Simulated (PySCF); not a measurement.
Cu(PH3)(OMe) (CH6CuOP).

Method: HF/def2-TZVP; geometry: GFN2-xTB; program: PySCF. This is a single-reference result, which may miss multireference character in this system. No frequency check shows the geometry to be a minimum. GFN2-xTB bond lengths at metals and heavier atoms can be off by up to 0.1 Å and shapes distorted, which carries into these values. Without diffuse functions Rydberg states are missing, so the states' numbers hold for this basis only.

Cartesian coordinates (Å):

```
Cu1     -0.0112   -0.1703    0.0011
P2       2.1087    0.1714   -0.0004
H3       2.6889    1.0148   -0.9288
H4       3.0200   -0.8524   -0.1705
H5       2.7477    0.7315    1.0899
O6      -1.7382   -0.4441   -0.0022
C7      -2.7711    0.4738   -0.0002
H8      -2.7621    1.1109    0.9000
H9      -3.7269   -0.0680   -0.0196
H10     -2.7423    1.1397   -0.8789
```

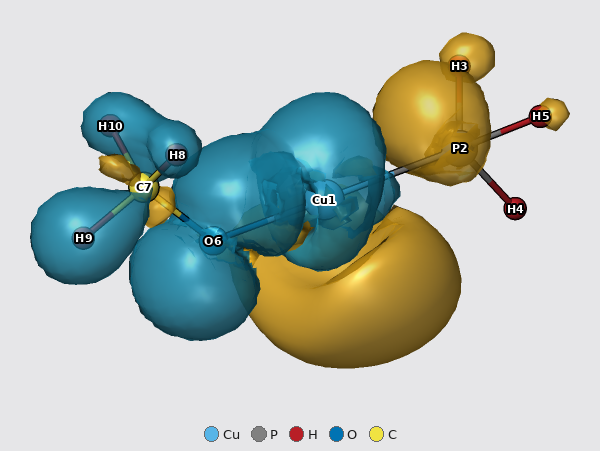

Unrelaxed difference density of S₂ less the ground state (CIS singlet states), ±0.01 e/Å³; yellow: gain, teal: loss.

Question: How does the charge move on excitation?

Answer: 0.79 e is displaced in all, of which about 0.4 e passes between atoms: O6 (0.30 e) loses electrons and P2 (0.18 e) and Cu1 (0.11 e) gain them. The state: 6.24 eV (199 nm), f = 0.006, mixed metal–ligand; the leading pair carries 93 %; hole on Cu1 (46 %), O6 (38 %) and C7 (7 %), electron on Cu1 (57 %), P2 (20 %) and O6 (8 %); their centroids lie 1.3 Å apart; S₁ lies within 0.1 eV of it.

Run time: the PySCF run behind this (10 atoms in its input) took 6.5 min of wall time on one thread of Intel Xeon at 2.5 GHz (Skylake/Cascade Lake). The host was shared with other jobs.
